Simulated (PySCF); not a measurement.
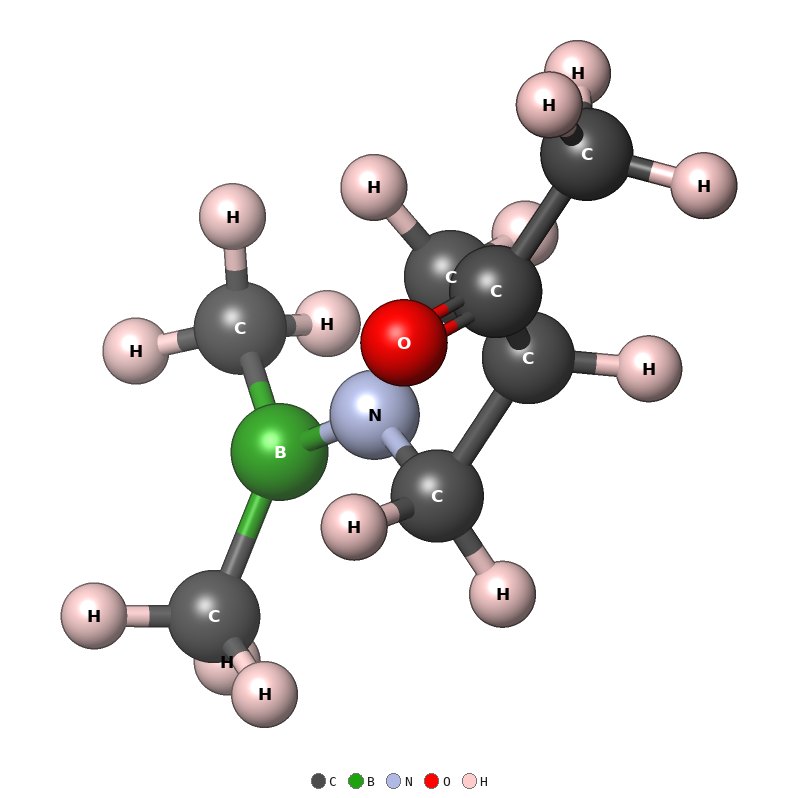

The computed structure is the end point of a GFN2-xTB optimisation. No frequency run is at hand to confirm it as a minimum. Method: PBE0/pcSseg-1, gas phase (PySCF 2.14.0).

Q: Give the dipole moment at this level.

A: 3.32 D.

Q: What is the HOMO energy (Kohn–Sham orbital)?

A: −7.06 eV.

Q: What is the HOMO–LUMO gap?

A: 6.49 eV.

The geometry is semi-empirical. Around B such bond lengths and angles can be off by a tenth of an ångström or more and by several degrees, and values that hang on the shape move with them.

Cost: the PBE0/pcSseg-1 NMR shielding run behind this (24 atoms in its input) needed 66 s (wall time) on one thread of Arm Neoverse V2, with a peak memory of 1.1 GiB. The host was shared with other jobs, which can slow a run.
